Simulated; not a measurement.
## Single-point calculation of C$_{4}$H$_{11}$N

C$_{4}$H$_{11}$N, SMILES CCNCC, computed with PBE/6-311++G(2d,2p), RKS.

The geometry comes from this level: PBE0-D4/def2-TZVP.

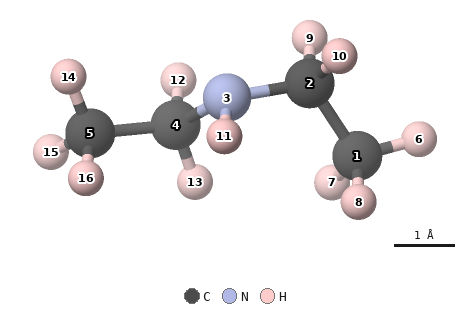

Figure 1. The structure (ball-and-stick view, seen at a tilt; atoms are numbered from 1 in the order of the input).

## Input
```yaml
crystal:
  periodic: [false, false, false]
  atoms:
    - symbol: C
      position_ang: [-1.712740, -0.492820, -1.206840]
    - symbol: C
      position_ang: [-0.604440, -1.273510, -0.509700]
    - symbol: "N"
      position_ang: [0.101250, -0.585120, 0.552340]
    - symbol: C
      position_ang: [0.853390, 0.582430, 0.142670]
    - symbol: C
      position_ang: [1.608300, 1.172020, 1.315590]
    - symbol: H
      position_ang: [-2.204300, -1.110860, -1.962930]
    - symbol: H
      position_ang: [-1.330400, 0.399090, -1.708010]
    - symbol: H
      position_ang: [-2.475540, -0.174780, -0.489710]
    - symbol: H
      position_ang: [0.140650, -1.589020, -1.248970]
    - symbol: H
      position_ang: [-1.021550, -2.193680, -0.088140]
    - symbol: H
      position_ang: [-0.543140, -0.336010, 1.294140]
    - symbol: H
      position_ang: [1.562990, 0.261850, -0.629140]
    - symbol: H
      position_ang: [0.231330, 1.368130, -0.318190]
    - symbol: H
      position_ang: [2.272190, 0.426980, 1.758390]
    - symbol: H
      position_ang: [2.203880, 2.033190, 1.004770]
    - symbol: H
      position_ang: [0.918100, 1.512110, 2.093740]
basis:
  gaussian:
    orbitals: 6-311++G_2d_2p_.json
hamiltonian:
  xc: pbe
```

Run on 1 thread of Arm Neoverse V2, 24 GiB of memory available, shared host.

Run as:
```bash
dft run in.yaml --threads 1 --pin off --max-ram 3480MiB --events-out events.jsonl --progress --plain --runs-dir runs
```

## What the program printed
```
Functional definition: PBE
  name "PBE"
  parameter kappa = 0.804
  parameter beta = 0.06672455060314922
  exchange = pbe_x(kappa = kappa, mu = beta*pi^2/3)
  correlation = pbe_c(beta = beta)
1528 factors; their error is unknown
mean field evaluation 1: about -5787.9681 eV, gradient 9.9e1 eV
mean field evaluation 2: about -5689.5145 eV, gradient 2.0e2 eV
mean field evaluation 4: about -5810.7116 eV, gradient 1.7e1 eV
mean field evaluation 8: about -5811.2980 eV, gradient 7.0e-2 eV
mean field evaluation 16: about -5811.2487 eV, gradient 2.6e-4 eV
mean field -5811.24868151 eV, -213.5594500395 hartree, gradient 4.5e-5 eV, S^2 0.000000; 0 other end points of the search recorded, 0 dependent functions left out
reference -5811.24876574 eV, -213.5594531350 hartree; 21, 21 occupied and 224, 224 virtual orbitals, 1528 factors
Total energy: -5811.24876574 eV, -213.5594531350 hartree
```

## Summary

- outcome: converged
- total energy: −213.559453 hartree
- basis functions: 245
- SCF solution under orbital rotations: stable
- wall time: 8.7 s
- peak memory: 0.32 GiB
